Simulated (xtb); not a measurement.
## Energy and gradient calculation, with input and output: C$_{5}$H$_{12}$O

C$_{5}$H$_{12}$O, SMILES CCCOCC, computed with GFN0-xTB (xtb 6.7.1).

The geometry comes from this level: PBE0-D4/def2-TZVP.

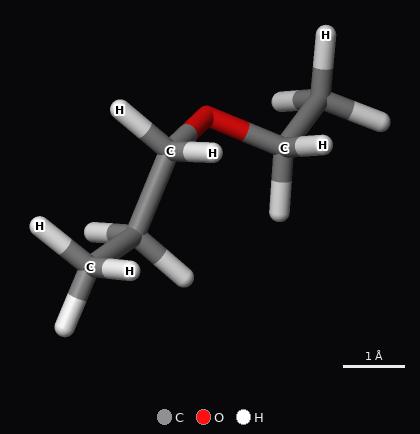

Fig. 1: The structure (stick view, seen at a tilt). Bond lengths as drawn: C–C 1.51 to 1.52 Å, C–H 1.09 to 1.10 Å and C–O 1.41 Å.

Input file (mol.xyz)
```
18

C     -1.699380    -0.804050     2.147500
C     -0.505310    -0.720040     1.212530
C     -0.915200    -0.253020    -0.173420
O      0.128410    -0.249130    -1.114870
C      1.036530     0.814610    -0.967920
C      2.003410     0.782220    -2.124230
H     -2.451980    -1.500170     1.766530
H     -2.181890     0.170500     2.264170
H     -1.404650    -1.146980     3.141150
H      0.242020    -0.039470     1.631830
H     -0.023740    -1.698480     1.119090
H     -1.370400     0.748920    -0.110820
H     -1.676130    -0.930070    -0.573880
H      1.583010     0.736090    -0.017410
H      0.488160     1.769910    -0.948680
H      1.471420     0.882260    -3.072250
H      2.724160     1.598770    -2.041480
H      2.551580    -0.161880    -2.137820
```

Run on 1 thread of Intel Xeon (Granite Rapids), 128 GiB of memory available, shared host.

Command:
```bash
xtb mol.xyz --gfn 0 --json --grad -P 1 > out.txt
```

The program's output
```
* xtb version 6.7.1
   ID    Z sym.   atoms
    1    6 C      1-3, 5, 6
    2    8 O      4
    3    1 H      7-18

           -------------------------------------------------
          |                Calculation Setup                |
           -------------------------------------------------

          program call               : xtb mol.xyz --gfn 0 --json --grad -P 1
          coordinate file            : mol.xyz
          omp threads                :                     1

           -------------------------------------------------
          |                 G F N 0 - x T B                 |
           -------------------------------------------------

      * Hamiltonian:
        H0-scaling (s, p, d)           2.000000    2.486800    2.270000
        zeta-weighting                 1.000000
      * Dispersion:
        s8                             2.850000
        a1                             0.800000
        a2                             4.600000
        s9                             0.000000
      * Repulsion:
        kExp                           1.500000
        rExp                           1.000000
      * Coulomb:
        alpha                          0.000000
        third order                    atomic
        anisotropic                    false
      * Polar bond correction:
        rad-shift                      0.053700
        strength                      -0.012900
        en-exp                         3.484700
        en-scale                       0.509700

          ...................................................
          :                      SETUP                      :
          :.................................................:
          :  # basis functions                  48          :
          :  # atomic orbitals                  48          :
          :  # shells                           36          :
          :  # electrons                        38          :
          :  electronic temp.          300.0000000     K    :
          :  accuracy                    1.0000000          :
          :  -> integral cutoff          0.2500000E+02      :
          :  -> integral neglect         0.1000000E-07      :
          ...................................................
  Checking positiv definite overlap ...  done.

         #    Occupation            Energy/Eh            Energy/eV
      -------------------------------------------------------------
         1        2.0000           -0.6785810             -18.4651
       ...           ...                  ...                  ...
        13        2.0000           -0.5064930             -13.7824
        14        2.0000           -0.5024443             -13.6722
        15        2.0000           -0.4981072             -13.5542
        16        2.0000           -0.4919123             -13.3856
        17        2.0000           -0.4802053             -13.0671
        18        2.0000           -0.4524573             -12.3120
        19        2.0000           -0.4046769             -11.0118 (HOMO)
        20                         -0.1615496              -4.3960 (LUMO)
        21                         -0.1584073              -4.3105
        22                         -0.1444210              -3.9299
        23                         -0.1261958              -3.4340
        24                         -0.1127969              -3.0694
       ...                                ...                  ...
        48                          0.4099734              11.1559
      -------------------------------------------------------------
                  HL-Gap            0.2431273 Eh            6.6158 eV
             Fermi-level            0.0000000 Eh            0.0000 eV

 EHT (total)                   0 d,  0 h,  0 min,  0.003 sec
 EHT setup                      ...        0 min,  0.000 sec (  2.771%)
 Coordination number            ...        0 min,  0.000 sec (  1.377%)
 EEQ model density              ...        0 min,  0.000 sec (  1.587%)
 D4 Dispersion                  ...        0 min,  0.000 sec (  5.061%)
 Integral evaluation            ...        0 min,  0.001 sec ( 29.021%)
 Cholesky factorization         ...        0 min,  0.000 sec (  1.088%)
 Zeroth order Hamiltonian       ...        0 min,  0.000 sec ( 10.264%)
 Gradient calculation           ...        0 min,  0.001 sec ( 47.293%)

         :::::::::::::::::::::::::::::::::::::::::::::::::::::
         ::                     SUMMARY                     ::
         :::::::::::::::::::::::::::::::::::::::::::::::::::::
         :: total energy             -20.522421957129 Eh    ::
         :: gradient norm              0.026332072832 Eh/a0 ::
         :: HOMO-LUMO gap              6.615830722201 eV    ::
         ::.................................................::
         :: H0 energy                -20.732682389513 Eh    ::
         :: repulsion energy           0.274113374698 Eh    ::
         :: electrostat energy        -0.034159781605 Eh    ::
         :: -> Gsolv                   0.000000000000 Eh    ::
         ::    -> Gsasa                0.000000000000 Eh    ::
         ::    -> Gshift               0.000000000000 Eh    ::
         :: dispersion energy         -0.004643431417 Eh    ::
         :: short-range corr.         -0.025049729292 Eh    ::
         :: add. restraining           0.000000000000 Eh    ::
         :: total charge               0.000000000000 e     ::
         :::::::::::::::::::::::::::::::::::::::::::::::::::::

           -------------------------------------------------
          |                Property Printout                |
           -------------------------------------------------

    * Orbital Energies and Occupations

         #    Occupation            Energy/Eh            Energy/eV
      -------------------------------------------------------------
         1        2.0000           -0.6785810             -18.4651
       ...           ...                  ...                  ...
         7        2.0000           -0.5650619             -15.3761
         8        2.0000           -0.5583630             -15.1938
         9        2.0000           -0.5551613             -15.1067
        10        2.0000           -0.5351934             -14.5634
        11        2.0000           -0.5307425             -14.4422
        12        2.0000           -0.5197552             -14.1433
        13        2.0000           -0.5064930             -13.7824
        14        2.0000           -0.5024443             -13.6722
        15        2.0000           -0.4981072             -13.5542
        16        2.0000           -0.4919123             -13.3856
        17        2.0000           -0.4802053             -13.0671
        18        2.0000           -0.4524573             -12.3120
        19        2.0000           -0.4046769             -11.0118 (HOMO)
        20                         -0.1615496              -4.3960 (LUMO)
        21                         -0.1584073              -4.3105
        22                         -0.1444210              -3.9299
        23                         -0.1261958              -3.4340
        24                         -0.1127969              -3.0694
        25                         -0.1096075              -2.9826
        26                         -0.1052003              -2.8626
        27                         -0.0980334              -2.6676
        28                         -0.0868688              -2.3638
        29                         -0.0811438              -2.2080
        30                         -0.0770681              -2.0971
       ...                                ...                  ...
        48                          0.4099734              11.1559
      -------------------------------------------------------------
                  HL-Gap            0.2431273 Eh            6.6158 eV
             Fermi-level            0.0000000 Eh            0.0000 eV

     #   Z          covCN         q      C6AA      α(0)
     1   6 C        3.751    -0.374    31.969     8.160
     2   6 C        3.799    -0.147    26.103     7.363
     3   6 C        3.703     0.088    21.542     6.713
     4   8 O        1.702    -0.398    20.628     6.145
     5   6 C        3.700     0.158    20.347     6.525
     6   6 C        3.750    -0.400    32.750     8.259
     7   1 H        0.924     0.117     1.635     1.999
     8   1 H        0.924     0.116     1.649     2.008
     9   1 H        0.924     0.117     1.639     2.002
    10   1 H        0.924     0.082     1.963     2.191
    11   1 H        0.924     0.098     1.807     2.102
    12   1 H        0.923     0.039     2.466     2.456
    13   1 H        0.924     0.061     2.184     2.311
    14   1 H        0.923     0.028     2.610     2.526
    15   1 H        0.923     0.029     2.607     2.525
    16   1 H        0.924     0.140     1.463     1.892
    17   1 H        0.924     0.107     1.722     2.052
    18   1 H        0.924     0.140     1.464     1.892

 Mol. C6AA /au·bohr⁶  :       2180.481746
 Mol. C8AA /au·bohr⁸  :      46510.889010
 Mol. α(0) /au        :         69.122763

Wiberg/Mayer (AO) data.
largest (>0.10) Wiberg bond orders for each atom

 ---------------------------------------------------------------------------
     #   Z sym  total        # sym  WBO       # sym  WBO       # sym  WBO
 ---------------------------------------------------------------------------
     1   6 C    3.978 --     2 C    1.024     9 H    0.983     8 H    0.981
                             7 H    0.981
     2   6 C    3.988 --     1 C    1.024     3 C    1.005    11 H    0.975
                            10 H    0.974
     3   6 C    3.955 --     2 C    1.005     4 O    0.986    13 H    0.972
                            12 H    0.968
     4   8 O    2.091 --     3 C    0.986     5 C    0.982
     5   6 C    3.959 --     6 C    1.025     4 O    0.982    14 H    0.971
                            15 H    0.970
     6   6 C    3.979 --     5 C    1.025    17 H    0.980    16 H    0.980
                            18 H    0.980
     7   1 H    0.981 --     1 C    0.981
     8   1 H    0.981 --     1 C    0.981
     9   1 H    0.983 --     1 C    0.983
    10   1 H    0.982 --     2 C    0.974
    11   1 H    0.988 --     2 C    0.975
    12   1 H    0.982 --     3 C    0.968
    13   1 H    1.001 --     3 C    0.972
    14   1 H    0.992 --     5 C    0.971
    15   1 H    0.987 --     5 C    0.970
    16   1 H    0.986 --     6 C    0.980
    17   1 H    0.981 --     6 C    0.980
    18   1 H    0.985 --     6 C    0.980
 ---------------------------------------------------------------------------

Topologies differ in total number of bonds
Writing topology from bond orders to xtbtopo.mol

 dipole moment from electron density (au)
     X       Y       Z
  -0.0119   0.3449   0.3321  total (Debye):    1.217

           -------------------------------------------------
          | TOTAL ENERGY              -20.522421957129 Eh   |
          | GRADIENT NORM               0.026332072832 Eh/α |
          | HOMO-LUMO GAP               6.615830722201 eV   |
           -------------------------------------------------

------------------------------------------------------------------------
------------------------------------------------------------------------
 total:
 *  cpu-time:     0 d,  0 h,  0 min,  0.010 sec
 * ratio c/w:     1.000 speedup
 SCF:
 *  cpu-time:     0 d,  0 h,  0 min,  0.003 sec
 * ratio c/w:     1.000 speedup
```

Standard error
```
normal termination of xtb
```

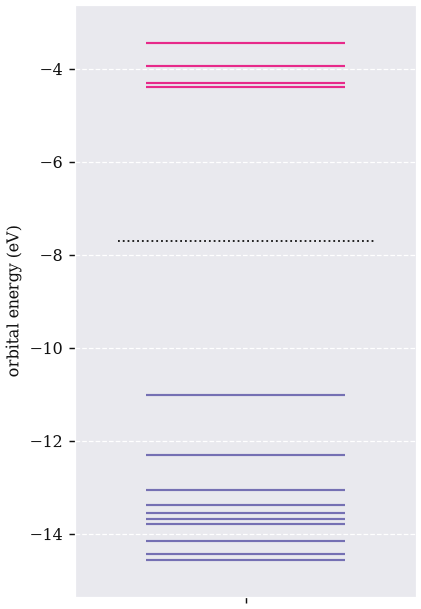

Fig. 2: Orbital energies near the frontier; the dotted line parts filled from empty levels, and levels within 0.02 eV of each other stand side by side. Highest filled −11.01 eV, lowest empty −4.40 eV, 6.61 eV apart.

Summary

- outcome: converged
- electrons treated: 38
- total energy: −20.522422 hartree
- dispersion energy: −0.004643 hartree
- basis functions: 48
- largest force: 0.672 eV/Å
- HOMO: −11.01 eV
- LUMO: −4.40 eV
- dipole moment: 1.22 D
- peak memory: 0.071 GiB
